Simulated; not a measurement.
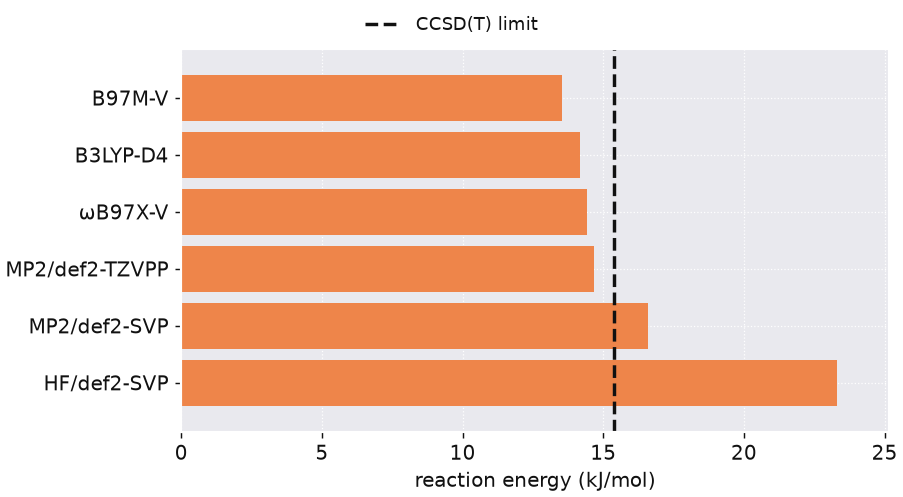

Electronic reaction energy of GeSiH₅OCl (Cl[SiH2][O][GeH3]) + C₂H₆O (CCO) → C₂H₇ClOSi (CCO[SiH2]Cl) + GeH₄O ([OH][GeH3]) (SMILES in brackets) at several levels (functionals in def2-TZVPP unless a basis is named), isolated molecules at PBE0-D4 triple-zeta geometries, minima by their frequencies, no zero-point or thermal terms. The line is frozen-core CCSD(T) at the basis limit (MP2 extrapolated from triple and quadruple zeta, plus CCSD(T) less MP2 in a smaller set). The distance of MP2/def2-TZVPP, MP2/def2-SVP and HF/def2-SVP to the limit includes basis error.

Which level comes closest to the line (CCSD(T) limit), and which misses most?

Closest MP2/def2-TZVPP (14.7 kJ/mol), against 15.4 kJ/mol; farthest HF/def2-SVP (23.3 kJ/mol).

What range do the values span, the line included?

From 13.5 kJ/mol (B97M-V) to 23.3 kJ/mol (HF/def2-SVP).

Known limits of this run: no scalar relativity up to krypton; outer-core shells are correlated without core-valence functions, which makes the correlated values less sure; one conformer of each flexible molecule.
